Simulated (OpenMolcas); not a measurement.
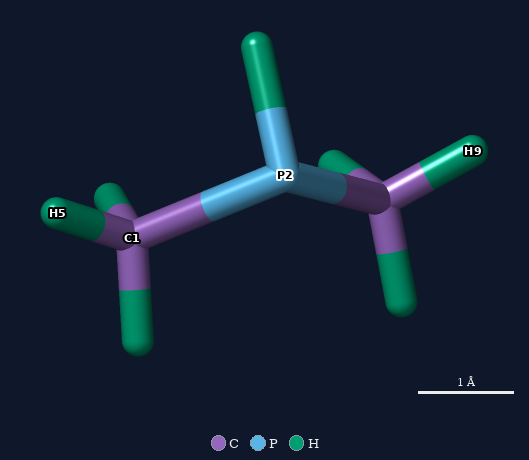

The structure (stick view, seen at a tilt; atoms are numbered from 1 in the order of the input). Bond lengths as drawn: C–H 1.09 Å, C–P 1.85 Å and H–P 1.40 Å.

**Run report: C2H7P, single-point calculation (part 1 of 3)**

System: C2H7P (dimethylphosphine).
Method: CASSCF/ANO-L-VDZP (OpenMolcas 26.06).

The geometry comes from this level: GFN2-xTB.

## Input file
```
&GATEWAY
 COORD
 10
 bohr
 C     -1.76339793     1.05879465    -1.70413612
 P      1.24483819     1.65855593    -0.01587370
 C      1.21369550    -1.13882455     2.08999930
 H     -1.88932928    -0.89030667    -2.35063033
 H     -1.89403470     2.32955988    -3.31507095
 H     -3.33085016     1.45928431    -0.43163234
 H      2.78744052     0.55503146    -1.86822104
 H     -0.19532209    -0.84680517     3.56190698
 H      3.05612178    -1.32685230     2.98251695
 H      0.77083818    -2.85843753     1.05112236
 BASIS=ANO-L-MB
 GROUP=NoSym

&SEWARD

&RASSCF
 FILEORB=$CurrDir/step1.ScfOrb
 SPIN=1
 NACTEL=8 0 0
 INACTIVE=13
 RAS2=8
 ORBLISTING=Nothing
>>> COPY $Project.RunFile RUNFIL1
>>> COPY $Project.RasOrb INPORB

&GATEWAY
 COORD
 10
 bohr
 C     -1.76339793     1.05879465    -1.70413612
 P      1.24483819     1.65855593    -0.01587370
 C      1.21369550    -1.13882455     2.08999930
 H     -1.88932928    -0.89030667    -2.35063033
 H     -1.89403470     2.32955988    -3.31507095
 H     -3.33085016     1.45928431    -0.43163234
 H      2.78744052     0.55503146    -1.86822104
 H     -0.19532209    -0.84680517     3.56190698
 H      3.05612178    -1.32685230     2.98251695
 H      0.77083818    -2.85843753     1.05112236
 BASIS=ANO-L-VDZP
 GROUP=NoSym
 RICD

&SEWARD
>>> COPY $Project.RunFile RUNFIL2

&EXPBAS

&RASSCF
 FILEORB=$Project.ExpOrb
 SPIN=1
 NACTEL=8 0 0
 INACTIVE=13
 RAS2=8
 ORBLISTING=Nothing
 ORBAPPEAR=Compact
```

Hardware: 1 thread of Arm Neoverse V1, 24 GiB of memory available, shared host.

Launched with:
```bash
export MOLCAS_MEM=1860
pymolcas step2.input > step2.log
```

## The program's output
```
--- Start Module: gateway ---

                                              &GATEWAY

                       available to each process: 1.9 GB of memory, 1 thread

++    Symmetry information:
      ---------------------

                    Character Table for C1

                             E
                    a        1  x, y, xy, Rz, z, xz, Ry, yz, Rx, I
--

++    Basis set information:
      ----------------------

      Basis set label: C.ANO-L...2S1P.

      Electronic valence basis set:
      ------------------
      Associated Effective Charge   6.000000 au
      Associated Actual Charge      6.000000 au
      Nuclear Model: Point charge

      Shell  nPrim  nBasis  Cartesian Spherical Contaminant
         s      14       2        X
         p       9       1        X

      Basis set label: P.ANO-L...3S2P.

      Electronic valence basis set:
      ------------------
      Associated Effective Charge  15.000000 au
      Associated Actual Charge     15.000000 au
      Nuclear Model: Point charge

      Shell  nPrim  nBasis  Cartesian Spherical Contaminant
         s      17       3        X
         p      12       2        X

      Basis set label: C.ANO-L...2S1P.

      Electronic valence basis set:
      ------------------
      Associated Effective Charge   6.000000 au
      Associated Actual Charge      6.000000 au
      Nuclear Model: Point charge

      Shell  nPrim  nBasis  Cartesian Spherical Contaminant
         s      14       2        X
         p       9       1        X

      Basis set label: H.ANO-L...1S.

      Electronic valence basis set:
      ------------------
      Associated Effective Charge   1.000000 au
      Associated Actual Charge      1.000000 au
      Nuclear Model: Point charge

      Shell  nPrim  nBasis  Cartesian Spherical Contaminant
         s       8       1        X
--

++    Molecular structure info:
      -------------------------

                    ************************************************
                    **** Cartesian Coordinates / bohr, angstrom ****
                    ************************************************

     Center  Label                x              y              z                     x              y              z
        1      C1              -1.763398       1.058795      -1.704136             -0.933150       0.560290      -0.901790
        2      P2               1.244838       1.658556      -0.015874              0.658740       0.877670      -0.008400
        3      C3               1.213696      -1.138825       2.089999              0.642260      -0.602640       1.105980
        4      H4              -1.889329      -0.890307      -2.350630             -0.999790      -0.471130      -1.243900
        5      H5              -1.894035       2.329560      -3.315071             -1.002280       1.232750      -1.754260
        6      H6              -3.330850       1.459284      -0.431632             -1.762610       0.772220      -0.228410
        7      H7               2.787441       0.555031      -1.868221              1.475050       0.293710      -0.988620
        8      H8              -0.195322      -0.846805       3.561907             -0.103360      -0.448110       1.884880
        9      H9               3.056122      -1.326852       2.982517              1.617230      -0.702140       1.578280
       10      H10              0.770838      -2.858438       1.051122              0.407910      -1.512620       0.556230

                    ***************************************
                    *    InterNuclear Distances / bohr    *
                    ***************************************

               1 C1            2 P2            3 C3            4 H4            5 H5            6 H6
    1 C1       0.000000
    2 P2       3.501347        0.000000
    3 C3       5.299819        3.501572        0.000000
    4 H4       2.057379        4.665918        5.423073        0.000000
    5 H5       2.055972        4.602985        7.134596        3.361206        0.000000
    6 H6       2.058292        4.598857        5.810481        3.358737        3.337070        0.000000
    7 H7       4.581575        2.651147        4.584030        4.918729        5.211385        6.349405
    8 H8       5.815615        4.599066        2.058426        6.150581        7.763230        5.576553
    9 H9       7.133288        4.602582        2.055840        7.286324        8.805283        7.759664
   10 H10      5.418349        4.665446        2.057294        4.745730        7.285637        6.137192

               7 H7            8 H8            9 H9           10 H10
    7 H7       0.000000
    8 H8       6.352032        0.000000
    9 H9       5.209927        3.337368        0.000000
   10 H10      4.923517        3.359192        3.361333        0.000000

                    *******************************************
                    *    InterNuclear Distances / angstrom    *
                    *******************************************

               1 C1            2 P2            3 C3            4 H4            5 H5            6 H6
    1 C1       0.000000
    2 P2       1.852833        0.000000
    3 C3       2.804543        1.852952        0.000000
    4 H4       1.088718        2.469098        2.869766        0.000000
    5 H5       1.087974        2.435795        3.775466        1.778674        0.000000
    6 H6       1.089201        2.433610        3.074774        1.777367        1.765901        0.000000
    7 H7       2.424465        1.402926        2.425764        2.602879        2.757746        3.359960
    8 H8       3.077491        2.433721        1.089272        3.254747        4.108125        2.950985
    9 H9       3.774773        2.435581        1.087904        3.855757        4.659555        4.106237
   10 H10      2.867267        2.468848        1.088673        2.511332        3.855393        3.247662

               7 H7            8 H8            9 H9           10 H10
    7 H7       0.000000
    8 H8       3.361351        0.000000
    9 H9       2.756974        1.766059        0.000000
   10 H10      2.605413        1.777608        1.778741        0.000000

                    **************************************
                    *    Valence Bond Angles / degree    *
                    **************************************
                          Atom centers                 Phi
                      4 H4       1 C1       5 H5       109.60
                      4 H4       1 C1       6 H6       109.39
                      5 H5       1 C1       6 H6       108.41
                      8 H8       3 C3       9 H9       108.42
                      8 H8       3 C3      10 H10      109.41
                      9 H9       3 C3      10 H10      109.61
--

            Nuclear Potential Energy            113.66305634 au

--- Stop Module: gateway /rc=_RC_ALL_IS_WELL_ ---

--- Start Module: seward ---

                                              &SEWARD

                       available to each process: 1.9 GB of memory, 1 thread

               SEWARD will generate:
                  Multipole Moment integrals up to order  2
                  Kinetic Energy integrals
                  Nuclear Attraction integrals (point charge)
                  One-Electron Hamiltonian integrals
                  Velocity integrals
                  Orbital angular momentum around (  0.5040   0.7871   0.0607 )
                  Velocity quadrupole around (  0.5040   0.7871   0.0607 )
                  Two-Electron Repulsion integrals

                   Integrals are discarded if absolute value <: 1.00E-14
                   Integral cutoff threshold is set to       <: 1.00E-16

            Nuclear Potential Energy            113.66305634 au

      Basis set specifications :
      Symmetry species         a
      Basis functions           26

--- Stop Module: seward /rc=_RC_ALL_IS_WELL_ ---
--- Module seward spent 1 second ---

--- Start Module: rasscf ---

                                              &RASSCF

                       available to each process: 1.9 GB of memory, 1 thread

      Header of the ONEINT file:
      --------------------------

      OrdInt status: non-squared

      Cartesian coordinates in angstrom:
      -----------------------------------------------------
      No.  Label        X            Y            Z
      -----------------------------------------------------
       1   C1        -0.93315000   0.56029000  -0.90179000
       2   P2         0.65874000   0.87767000  -0.00840000
       3   C3         0.64226000  -0.60264000   1.10598000
       4   H4        -0.99979000  -0.47113000  -1.24390000
       5   H5        -1.00228000   1.23275000  -1.75426000
       6   H6        -1.76261000   0.77222000  -0.22841000
       7   H7         1.47505000   0.29371000  -0.98862000
       8   H8        -0.10336000  -0.44811000   1.88488000
       9   H9         1.61723000  -0.70214000   1.57828000
      10   H10        0.40791000  -1.51262000   0.55623000
      -----------------------------------------------------
      Nuclear repulsion energy =  113.66305634

++    Wave function specifications:
      -----------------------------

      Number of closed shell electrons          26
      Number of electrons in active shells       8
      Max number of holes in RAS1 space          0
      Max nr of electrons in RAS3 space          0
      Number of inactive orbitals               13
      Number of active orbitals                  8
      Number of secondary orbitals               5
      Spin quantum number                      0.0
      State symmetry                             1
--

++    Orbital specifications:
      -----------------------

      Symmetry species                           1
                                                 a
      Frozen orbitals                            0
      Inactive orbitals                         13
      Active orbitals                            8
      RAS1 orbitals                              0
      RAS2 orbitals                              8
      RAS3 orbitals                              0
      Secondary orbitals                         5
      Deleted orbitals                           0
      Number of basis functions                 26
--

++    CI expansion specifications:
      ----------------------------

      Number of CSFs                          1764
      Number of spin combinations             2485
      Number of determinants                  4900
      Number of root(s) required                 1
      Root chosen for geometry opt.              1
      CI root used                               1

      highest root included in the CI            1
      max. size of the explicit Hamiltonian    200
--

++    Optimization specifications:
      ----------------------------

      RASSCF algorithm: Conventional
      Maximum number of macro iterations       200
      Maximum number of SX iterations          100
      Threshold for RASSCF energy            1.000E-08
      Threshold for max MO rotation          1.000E-01
      Threshold for max BLB element          1.000E-04
      Level shift parameter                  5.000E-01
      Make Quasi-Newton update
--

      The MO-coefficients are taken from the file:
      step1.ScfOrb
      Title: SCF orbitals

      Total molecular charge    0.00

      ************************************************************************************************************************
      *                                            Wave function control section                                             *
      ************************************************************************************************************************

                                         RASSCF iterations: Energy and convergence statistics
                                         ----------------------------------------------------
```

Timing: the OpenMolcas run behind this (10 atoms in its input) took 9.9 s of wall time on one thread of Arm Neoverse V1. The machine was shared, so the time is rough.
